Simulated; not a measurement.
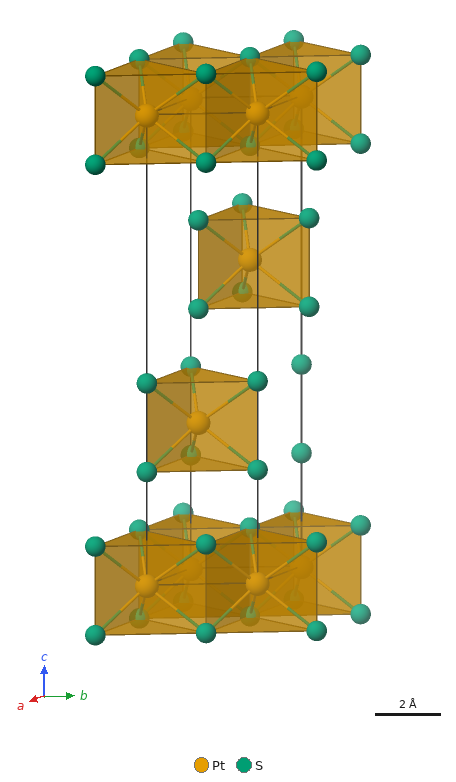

**Figure 1.** The starting structure (polyhedral view of the cell 3 times as large as that of the calculation, set on its symmetry axes, seen slightly off an axis; polyhedra are completed across the faces of the cell). An atom can appear more than once, as a periodic image.

**PtS2: geometry relaxation (part 1 of 2)**

- system: PtS2 (R3m, 3 atoms in the cell)
- method: DFT, r2SCAN+rVV10, plane waves, PAW, no spin polarisation

The structure was built on a prototype by a generator. The geometry comes from this level: PBEsol.

## Input file
```yaml
crystal:
  lattice:
    - [1.7303430103, 0.9990140028, 4.9351913527]
    - [-1.7303430103, 0.9990140028, 4.9351913527]
    - [0.0, -1.9980280055, 4.9351913527]
  atoms:
    - { symbol: Pt, position: [-0.0022172542, -0.0022172542, -0.0022172542] }
    - { symbol: S, position: [0.4286575791, 0.4286575791, 0.4286575791] }
    - { symbol: S, position: [0.2402263417, 0.2402263417, 0.2402263417] }
kpoints:
  mp_grid: { grid: [8, 8, 8] }
hamiltonian:
  xc: r2scan
  dispersion: rvv10
scf:
  occupations: { method: fermi_dirac, width: 0.03 }
relax:
  f_tol: 0.01
  cell: {}
  max_steps: 120
```

Run on 2 threads of Arm Neoverse V2, 112 GiB of memory available, shared host.

Command:
```bash
dft run input.yaml --threads 2 --pin off --max-ram 2211MiB --backend cpu --events-out ev --progress --plain --runs-dir out
```

## Output
```
basis.fft_grid_basis auto: the FFT boxes are laid along the combinations [[1, 0, -1], [0, 1, -1], [0, 0, 1]] of the cell's own vectors, 3.461, 3.461 and 5.324 Å long. The dense box has 30×30×45 points. Along the cell's own vectors, as sized, it would have 45×45×45, 2.25 times as many. Of the 6 symmetry operations that the crystal satisfies within crystal.symmetry.tolerance (time reversal apart; of a slab, those that keep its plane) the dense box along the cell's own vectors carries 6, and the one as laid loses 4 of those. basis.fft_grid_basis: typed keeps the cell's own vectors: state it where this run's energies or levels are differenced outside the engine with another run's, or held beside a run that keeps those vectors.
Engine: dft, aarch64-unknown-linux-gnu
Pseudopotentials: kind: paw
Pseudopotential: Pt, paw, valence charge 18, recommended cutoff 500 eV (meta_gga), Pt.paw
Pseudopotential: S, paw, valence charge 6, recommended cutoff 500 eV (meta_gga), S.paw
Functional definition: r2SCAN+rVV10
  parameter k0 = 0.174
  parameter k1 = 0.065
  parameter a1 = 4.9479
  exchange = r2scan_x(k0 = k0, k1 = k1, a1 = a1)
  correlation = r2scan_c + rvv10(11.95, 0.0093)
Crystal: 3 atoms, lattice volume = 51.187 Å³
Basis set: ecut = 500 eV, 1289 PW (Γ), FFT grids on a1−a3, a2−a3, a3, exchange–correlation on 120×120×180 points (64 copies of the dense FFT grid, shifted against one another)
Bands: 19, of which v1, the nominal top of the filled ones, is band 15 counted from 1 (14 counted from 0)
Symmetry: 6 space group operations
Space group: R3m (ITA 160), of the structure as read, at distance tolerance 3.7e-5 Å
k-points: 65 of 512 (time reversal used)
Non-local potential: Pt, projectors of the file, l = 0: 3, l = 1: 2, l = 2: 2, l = 3: 1
Non-local potential: S, projectors of the file, l = 0: 2, l = 1: 2, l = 2: 2
PAW form: soft (Blöchl's): semilocal exchange-correlation on the pseudo side does not see the compensation charge
rVV10 density: all electrons in the spheres
PAW frozen core: Pt, regenerated for the run's functional (the file was generated under x = pbe(κ = 0.804, μ = 0.2195149727645171), c = pbe(β = 0.06672455060314922))
PAW frozen core: S, regenerated for the run's functional (the file was generated under x = pbe(κ = 0.804, μ = 0.2195149727645171), c = pbe(β = 0.06672455060314922))
PAW one-centre angular grid: Pt, 590 points (default); XC on 160 Gauss nodes
PAW one-centre angular grid: S, 302 points (default); XC on 160 Gauss nodes
Initial density: superposition of atomic densities (neutral atoms: chi_scale 0, normalization atom), corrected by the library's trained network
Initial wavefunctions: pseudopotential atomic-orbital guess
Functional: x = r2scan, c = r2scan + rvv10(b = 11.95, C = 0.0093); τ floored in thin density (d = 2e-4 eV/Å³)
SCF iter   1: F=—  HF=-14343.832146 eV  |F-HF|=—  |Δ(HF+E_count)|=         —  Δρ=1.68e-2  dr2=1.48e-1  dr2_τ=5.08e-2  ethr=1.77e-3  ⟨swp⟩=6.0  Hψ=6417  notcnv=0
preconditioner: auto → Kerker (q_TF=auto, 2.496 Å⁻¹)  [metal: Δε(μ)=0.018 eV  Ē_g=9.658 eV  σ=0.030 eV  W_gap=0.15  n_scr=14 (ndim 8)  ℏωp=24.3 eV  f_vac=0.003  D(μ)=1.38/eV (n_scr^D=8)]
SCF iter   2: F=—  HF=-14343.832869 eV  |F-HF|=—  |Δ(HF+E_count)|=   7.23e-4  Δρ=8.03e-3  dr2=1.31e-2  dr2_τ=5.42e-3  ethr=4.94e-4  ⟨swp⟩=2.8  Hψ=2430  notcnv=0
SCF iter   3: F=—  HF=-14343.832900 eV  |F-HF|=—  |Δ(HF+E_count)|=   3.09e-5  Δρ=3.80e-3  dr2=3.39e-3  dr2_τ=1.20e-4  ethr=4.35e-5  ⟨swp⟩=1.9  Hψ=1331  notcnv=0
SCF iter   4: F=—  HF=-14343.832941 eV  |F-HF|=—  |Δ(HF+E_count)|=   4.07e-5  Δρ=5.37e-4  dr2=2.63e-4  dr2_τ=1.63e-5  ethr=1.13e-5  ⟨swp⟩=2.5  Hψ=2280  notcnv=0
SCF iter   5: F=—  HF=-14343.832948 eV  |F-HF|=—  |Δ(HF+E_count)|=   7.61e-6  Δρ=2.37e-4  dr2=5.19e-5  dr2_τ=3.76e-6  ethr=8.76e-7  ⟨swp⟩=2.2  Hψ=1866  notcnv=0
SCF iter   6: F=—  HF=-14343.832941 eV  |F-HF|=—  |Δ(HF+E_count)|=   7.61e-6  Δρ=7.00e-5  dr2=5.59e-6  dr2_τ=3.22e-7  ethr=1.73e-7  ⟨swp⟩=2.6  Hψ=1896  notcnv=0
SCF iter   7: F=—  HF=-14343.832940 eV  |F-HF|=—  |Δ(HF+E_count)|=   2.70e-7  Δρ=1.95e-5  dr2=1.91e-7  dr2_τ=2.73e-8  ethr=1.86e-8  ⟨swp⟩=2.4  Hψ=1751  notcnv=0
SCF iter   8: F=-14343.832940 eV  HF=-14343.832940 eV  |F-HF|=1.93e-9  |Δ(HF+E_count)|=   1.80e-8  Δρ=4.77e-6  dr2=1.10e-8  dr2_τ=1.09e-9  ethr=3.33e-10  ⟨swp⟩=4.1  Hψ=4169  notcnv=0
SCF 1 converged in 8 iterations: F = -14343.832940 eV  dr2 = 1.10e-8
  greatest PAW one-centre occupation: 1.000 electrons in one spin orbital (limit 2), on the Pt atom at site 0 (counted from 0), in its partial waves of l = 0
relax step   1: F+E_penalty+E_count = -14343.83294043 eV  Δ(F+E_penalty+E_count) = +0.000e0 eV  max|allowed force component| = 8.115e-2 eV/Å  Δτ_max = 0.0000 Å  P = +2.505 GPa  Ω = 51.187 Å³  (8 SCF iters, dr2 threshold 1.00e-7 eV, accepted)
Crystal: 3 atoms, lattice volume = 53.228 Å³
Basis set: ecut = 500 eV, 1363 PW (Γ), FFT grids on a1−a3, a2−a3, a3, exchange–correlation on 120×120×180 points (64 copies of the dense FFT grid, shifted against one another)
rVV10 density: all electrons in the spheres
Initial density: handed on by an earlier stage of this run
Initial wavefunctions: those handed on with the density
iter 1 solved again at ethr=1.00e-5 eV; its pass at ethr=3.10e-3 eV (dr2=3.00e-3 eV) is discarded
SCF iter   1: F=—  HF=-14343.767578 eV  |F-HF|=—  |Δ(HF+E_count)|=         —  Δρ=2.93e-3  dr2=2.90e-3  dr2_τ=8.37e-2  ethr=1.00e-5  ⟨swp⟩=2.1  Hψ=8224  notcnv=0
preconditioner: auto → Kerker (q_TF=auto, 2.480 Å⁻¹)  [metal: Δε(μ)=0.032 eV  Ē_g=9.461 eV  σ=0.030 eV  W_gap=0.25  n_scr=16 (ndim 8)  ℏωp=23.9 eV  f_vac=0.006  D(μ)=1.45/eV (n_scr^D=8)]
SCF iter   2: F=—  HF=-14343.851434 eV  |F-HF|=—  |Δ(HF+E_count)|=   8.39e-2  Δρ=2.06e-3  dr2=1.67e-3  dr2_τ=1.99e-4  ethr=9.67e-6  ⟨swp⟩=2.1  Hψ=2476  notcnv=0
SCF iter   3: F=—  HF=-14343.851376 eV  |F-HF|=—  |Δ(HF+E_count)|=   5.87e-5  Δρ=1.16e-3  dr2=4.50e-4  dr2_τ=3.56e-5  ethr=5.56e-6  ⟨swp⟩=1.0  Hψ=1235  notcnv=0
SCF iter   4: F=—  HF=-14343.851440 eV  |F-HF|=—  |Δ(HF+E_count)|=   6.42e-5  Δρ=2.42e-4  dr2=2.16e-5  dr2_τ=9.64e-6  ethr=1.50e-6  ⟨swp⟩=2.1  Hψ=1931  notcnv=0
SCF iter   5: F=—  HF=-14343.851442 eV  |F-HF|=—  |Δ(HF+E_count)|=   2.21e-6  Δρ=1.15e-4  dr2=9.50e-6  dr2_τ=3.72e-7  ethr=7.19e-8  ⟨swp⟩=2.8  Hψ=2203  notcnv=0
SCF iter   6: F=—  HF=-14343.851442 eV  |F-HF|=—  |Δ(HF+E_count)|=   4.15e-7  Δρ=3.57e-5  dr2=1.28e-6  dr2_τ=8.35e-8  ethr=3.17e-8  ⟨swp⟩=2.0  Hψ=1934  notcnv=0
SCF iter   7: F=-14343.851441 eV  HF=-14343.851441 eV  |F-HF|=1.09e-7  |Δ(HF+E_count)|=   8.50e-8  Δρ=1.74e-5  dr2=2.52e-7  dr2_τ=2.08e-8  ethr=1.00e-9  ⟨swp⟩=4.0  Hψ=4142  notcnv=0
SCF 2 converged in 7 iterations: F = -14343.851441 eV  dr2 = 2.52e-7
relax step   2: F+E_penalty+E_count = -14343.85144138 eV  Δ(F+E_penalty+E_count) = -1.850e-2 eV  max|allowed force component| = 1.131e-1 eV/Å  Δτ_max = 0.0369 Å  P = -0.516 GPa  Ω = 53.228 Å³  energy of the carried Pulay correction = -5.086e-4 eV  (7 SCF iters, dr2 threshold 3.00e-7 eV, accepted)
Crystal: 3 atoms, lattice volume = 53.316 Å³
Basis set: ecut = 500 eV, 1351 PW (Γ), FFT grids on a1−a3, a2−a3, a3, exchange–correlation on 120×120×180 points (64 copies of the dense FFT grid, shifted against one another)
rVV10 density: all electrons in the spheres
iter 1 solved again at ethr=1.00e-6 eV; its pass at ethr=3.10e-3 eV (dr2=3.00e-4 eV) is discarded
SCF iter   1: F=—  HF=-14343.851431 eV  |F-HF|=—  |Δ(HF+E_count)|=         —  Δρ=7.23e-4  dr2=2.74e-4  dr2_τ=1.17e-3  ethr=1.00e-6  ⟨swp⟩=2.8  Hψ=7225  notcnv=0
preconditioner: auto → Kerker (q_TF=auto, 2.479 Å⁻¹)  [metal: Δε(μ)=0.040 eV  Ē_g=9.497 eV  σ=0.030 eV  W_gap=0.31  n_scr=16 (ndim 8)  ℏωp=23.9 eV  f_vac=0.004  D(μ)=1.44/eV (n_scr^D=8)]
SCF iter   2: F=—  HF=-14343.852407 eV  |F-HF|=—  |Δ(HF+E_count)|=   9.76e-4  Δρ=3.15e-4  dr2=2.85e-5  dr2_τ=1.34e-5  ethr=9.14e-7  ⟨swp⟩=2.0  Hψ=2092  notcnv=0
SCF iter   3: F=—  HF=-14343.852412 eV  |F-HF|=—  |Δ(HF+E_count)|=   4.38e-6  Δρ=1.76e-4  dr2=8.72e-6  dr2_τ=4.89e-7  ethr=9.51e-8  ⟨swp⟩=1.0  Hψ=1235  notcnv=0
SCF iter   4: F=—  HF=-14343.852414 eV  |F-HF|=—  |Δ(HF+E_count)|=   2.36e-6  Δρ=2.81e-5  dr2=4.30e-7  dr2_τ=7.54e-8  ethr=2.91e-8  ⟨swp⟩=2.1  Hψ=1842  notcnv=0
SCF iter   5: F=-14343.852414 eV  HF=-14343.852414 eV  |F-HF|=5.76e-8  |Δ(HF+E_count)|=   8.09e-8  Δρ=1.06e-5  dr2=1.27e-7  dr2_τ=7.17e-9  ethr=1.00e-9  ⟨swp⟩=4.0  Hψ=4204  notcnv=0
SCF 3 converged in 5 iterations: F = -14343.852414 eV  dr2 = 1.27e-7
relax step   3: F+E_penalty+E_count = -14343.85241402 eV  Δ(F+E_penalty+E_count) = -9.726e-4 eV  max|allowed force component| = 5.698e-2 eV/Å  Δτ_max = 0.0078 Å  P = -0.179 GPa  Ω = 53.316 Å³  energy of the carried Pulay correction = -5.301e-4 eV  (5 SCF iters, dr2 threshold 3.00e-7 eV, accepted)
Crystal: 3 atoms, lattice volume = 53.448 Å³
rVV10 density: all electrons in the spheres
iter 1 solved again at ethr=5.84e-7 eV; its pass at ethr=3.10e-3 eV (dr2=1.75e-4 eV) is discarded
SCF iter   1: F=—  HF=-14343.852009 eV  |F-HF|=—  |Δ(HF+E_count)|=         —  Δρ=5.75e-4  dr2=1.53e-4  dr2_τ=8.09e-4  ethr=5.84e-7  ⟨swp⟩=2.0  Hψ=7029  notcnv=0
preconditioner: auto → Kerker (q_TF=auto, 2.478 Å⁻¹)  [metal: Δε(μ)=0.041 eV  Ē_g=9.506 eV  σ=0.030 eV  W_gap=0.31  n_scr=16 (ndim 8)  ℏωp=23.8 eV  f_vac=0.005  D(μ)=1.49/eV (n_scr^D=14)]
SCF iter   2: F=—  HF=-14343.852647 eV  |F-HF|=—  |Δ(HF+E_count)|=   6.38e-4  Δρ=2.98e-4  dr2=2.85e-5  dr2_τ=5.35e-6  ethr=5.10e-7  ⟨swp⟩=2.0  Hψ=1959  notcnv=0
SCF iter   3: F=—  HF=-14343.852647 eV  |F-HF|=—  |Δ(HF+E_count)|=   5.49e-7  Δρ=1.56e-4  dr2=8.38e-6  dr2_τ=4.38e-7  ethr=9.50e-8  ⟨swp⟩=1.0  Hψ=1235  notcnv=0
SCF iter   4: F=—  HF=-14343.852648 eV  |F-HF|=—  |Δ(HF+E_count)|=   8.96e-7  Δρ=2.50e-5  dr2=6.30e-7  dr2_τ=3.51e-8  ethr=2.79e-8  ⟨swp⟩=2.1  Hψ=1845  notcnv=0
SCF iter   5: F=-14343.852648 eV  HF=-14343.852648 eV  |F-HF|=2.88e-8  |Δ(HF+E_count)|=   3.10e-9  Δρ=7.79e-6  dr2=7.83e-8  dr2_τ=2.40e-9  ethr=6.76e-10  ⟨swp⟩=4.0  Hψ=4183  notcnv=0
SCF 4 converged in 5 iterations: F = -14343.852648 eV  dr2 = 7.83e-8
relax step   4: F+E_penalty+E_count = -14343.85264830 eV  Δ(F+E_penalty+E_count) = -2.343e-4 eV  max|allowed force component| = 1.110e-2 eV/Å  Δτ_max = 0.0075 Å  P = -0.012 GPa  Ω = 53.448 Å³  energy of the carried Pulay correction = -5.624e-4 eV  (5 SCF iters, dr2 threshold 2.03e-7 eV, accepted)
Crystal: 3 atoms, lattice volume = 53.444 Å³
rVV10 density: all electrons in the spheres
iter 1 solved again at ethr=5.09e-8 eV; its pass at ethr=3.10e-3 eV (dr2=1.53e-5 eV) is discarded
SCF iter   1: F=—  HF=-14343.852638 eV  |F-HF|=—  |Δ(HF+E_count)|=         —  Δρ=1.67e-4  dr2=1.53e-5  dr2_τ=4.84e-5  ethr=5.09e-8  ⟨swp⟩=1.0  Hψ=5901  notcnv=0
preconditioner: auto → Kerker (q_TF=auto, 2.478 Å⁻¹)  [metal: Δε(μ)=0.041 eV  Ē_g=9.508 eV  σ=0.030 eV  W_gap=0.31  n_scr=16 (ndim 8)  ℏωp=23.8 eV  f_vac=0.004  D(μ)=1.49/eV (n_scr^D=14)]
SCF iter   2: F=—  HF=-14343.852655 eV  |F-HF|=—  |Δ(HF+E_count)|=   1.75e-5  Δρ=6.83e-5  dr2=8.80e-7  dr2_τ=4.28e-7  ethr=5.09e-8  ⟨swp⟩=2.7  Hψ=2079  notcnv=0
SCF iter   3: F=—  HF=-14343.852656 eV  |F-HF|=—  |Δ(HF+E_count)|=   6.50e-7  Δρ=3.76e-5  dr2=3.23e-7  dr2_τ=1.45e-8  ethr=2.93e-9  ⟨swp⟩=1.2  Hψ=1277  notcnv=0
SCF iter   4: F=—  HF=-14343.852656 eV  |F-HF|=—  |Δ(HF+E_count)|=   1.97e-8  Δρ=1.77e-5  dr2=1.04e-7  dr2_τ=4.20e-9  ethr=1.08e-9  ⟨swp⟩=1.0  Hψ=1235  notcnv=0
SCF iter   5: F=—  HF=-14343.852656 eV  |F-HF|=—  |Δ(HF+E_count)|=  5.82e-10  Δρ=5.26e-6  dr2=2.27e-8  dr2_τ=1.43e-9  ethr=3.45e-10  ⟨swp⟩=2.7  Hψ=2185  notcnv=0
SCF iter   6: F=-14343.852656 eV  HF=-14343.852656 eV  |F-HF|=8.28e-10  |Δ(HF+E_count)|=   2.07e-9  Δρ=1.44e-6  dr2=1.93e-9  dr2_τ=8.91e-11  ethr=2.57e-11  ⟨swp⟩=4.0  Hψ=4055  notcnv=0
SCF 5 converged in 6 iterations: F = -14343.852656 eV  dr2 = 1.93e-9
```

Cost: the r2SCAN+rVV10 relaxation behind this (3 atoms in its input) needed 59 s (wall time) on 2 threads of Arm Neoverse V2. The machine was shared, so the time is rough. The program was a development build.
